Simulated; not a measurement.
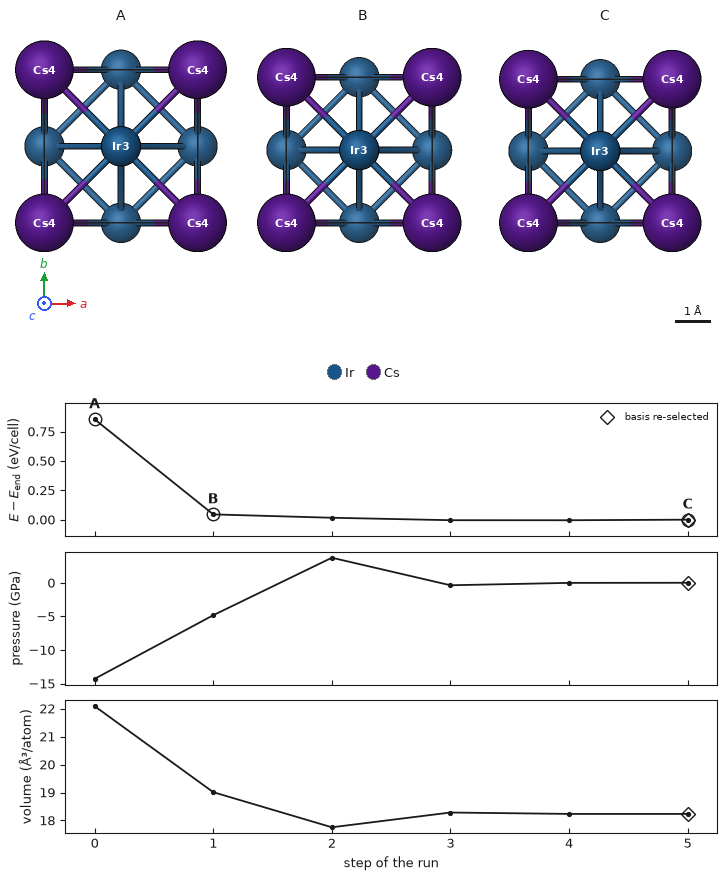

Frames of a relaxation of crystalline CsIr$_{3}$ (a generated structure, set up in Pm-3m), marked on the history of the run. Style: ball-and-stick. Shown: the cell of the calculation, along the c axis.

The start is a swapped structure.

Level of theory: DFT, PAW plane waves, PBE. (plane-wave cutoff 420 eV; k-point mesh 8 × 8 × 8; occupations gaussian; smearing width 0.162 eV; no spin polarisation; cell and atoms relaxed; at most 60 steps)

Describe the path.

Answer. The energy falls by 0.854 eV per cell of the calculation in 4 accepted moves (5 points after the start). All forces vanish by symmetry, so only the cell relaxes. Pressure: −14.28 GPa at the start and 0.01 GPa at the end. At 1 point the geometry stayed and the basis and grid were re-selected for the new cell (energy shift of 4.8 meV per cell of the calculation at most each time). No atom moves by more than 0.005 Å relative to the cell. The volume changes by −17.4 %, with a = b = c 4.454 → 4.178 Å (−6.2 %). Some distances before and after: Ir–Ir 3.149 → 2.954 Å, Cs–Ir 3.149 → 2.954 Å. The space group stays Pm-3m (No. 221). The run took of the order of 40 core-seconds on a shared host. From step 0 to 1: volume −13.9 %, energy −0.809 eV per cell of the calculation. From step 1 to 5: volume −4.1 %, energy −44.9 meV per cell of the calculation.
